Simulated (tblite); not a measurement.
## Frequency calculation, with input and output: C2H12BNSi2

C2H12BNSi2, computed with GFN2-xTB harmonic vibrations, gas phase (tblite 0.8.0).

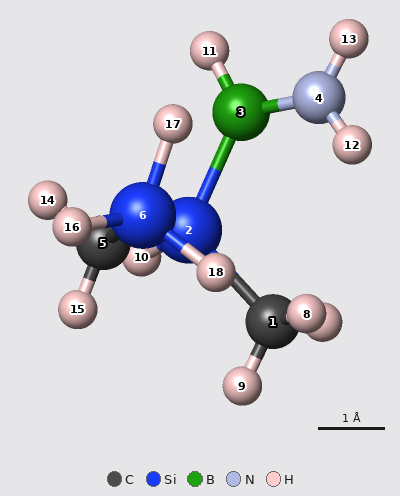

Fig. 1: The input geometry (ball-and-stick view, seen at a tilt; atoms are numbered from 1 in the order of the input).

**Input**
```
{"job": {"kind": "ir", "xc": "GFN2-xTB", "basis": "xTB"}, "charge": 0, "multiplicity": 1}
C     -0.026067     2.060023     0.179004
Si    -0.395746     0.570303    -0.968077
B     -1.868823    -0.555749    -0.317197
N     -2.182602    -0.572522     1.026285
C      1.248200    -0.427801    -1.076555
Si     1.782372    -1.314823     0.506481
H     -0.886788     2.717636     0.263491
H      0.235234     1.731770     1.181472
H      0.802707     2.655955    -0.190342
H     -0.562359     1.174954    -2.318459
H     -2.517017    -1.256189    -1.007039
H     -1.700595    -0.019131     1.716361
H     -2.906225    -1.142213     1.435865
H      1.139624    -1.171294    -1.867137
H      2.048615     0.238043    -1.399350
H      3.039484    -2.044720     0.301074
H      0.751420    -2.276451     0.919095
H      1.989808    -0.361471     1.603370
```

The first line tells a small driver script what to run in tblite; the rest is the geometry in Å.

Run on 1 CPU thread, shared host.

Launch command:
```bash
OMP_NUM_THREADS=1 python <driver script> task.json out
```

**Log**
```
mode    cm-1     km/mol
  1     -12.2      4.87
  2      44.0      0.77
  3     103.8      0.73
  4     116.8      0.99
  5     120.7      1.26
  6     130.5      0.63
  7     171.5      0.87
  8     220.7      3.92
  9     335.0      6.14
 10     485.7      8.07
 11     489.4     21.01
 12     506.6     32.12
 13     588.2      7.86
 14     606.4     15.92
 15     642.9     23.99
 16     668.8    108.11
 17     678.7     82.23
 18     704.8    169.98
 19     745.5    144.03
 20     790.9    152.73
 21     802.5    318.76
 22     808.7    119.24
 23     814.1    239.70
 24     819.3    187.69
 25     823.6    239.23
 26     835.1     31.60
 27     887.8      1.48
 28    1019.4      1.69
 29    1105.6     55.07
 30    1126.8     60.02
 31    1364.3     46.32
 32    1371.8     11.97
 33    1459.6      0.49
 34    1502.0      0.26
 35    1504.8      0.07
 36    1555.5     61.14
 37    2050.9    465.26
 38    2206.7    432.18
 39    2212.2    452.17
 40    2224.7    148.41
 41    2575.9    170.50
 42    2968.2     51.91
 43    2979.0     22.06
 44    3026.3     50.47
 45    3032.6     38.96
 46    3043.0     23.58
 47    3459.9      0.62
 48    3491.8      2.75
```

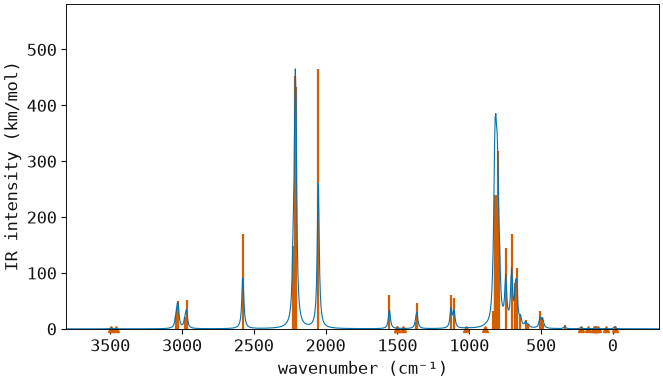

Fig. 2: Harmonic infrared spectrum, unscaled: sticks (degenerate modes added up, dark ones marked on the axis) with a Lorentzian envelope of 16 cm⁻¹ full width, scaled to the tallest stick; imaginary modes are drawn at negative wavenumbers. 48 modes from 12i to 3492 cm⁻¹, 1 imaginary beyond 8i (12i cm⁻¹): not a clean minimum; so soft a mode can be a shallow saddle, an incomplete relaxation or noise of the force constants. The strongest line is at 2051 cm⁻¹ (465 km/mol).

**Results in brief**

```tsv
quantity	value
outcome	converged
total energy	−490.0695 eV
zero-point energy	84.6630 kcal/mol
wall time	0.56 s
peak memory	0.18 GiB
```

Hardware: one thread of Arm Neoverse V2. The machine was shared with other jobs.
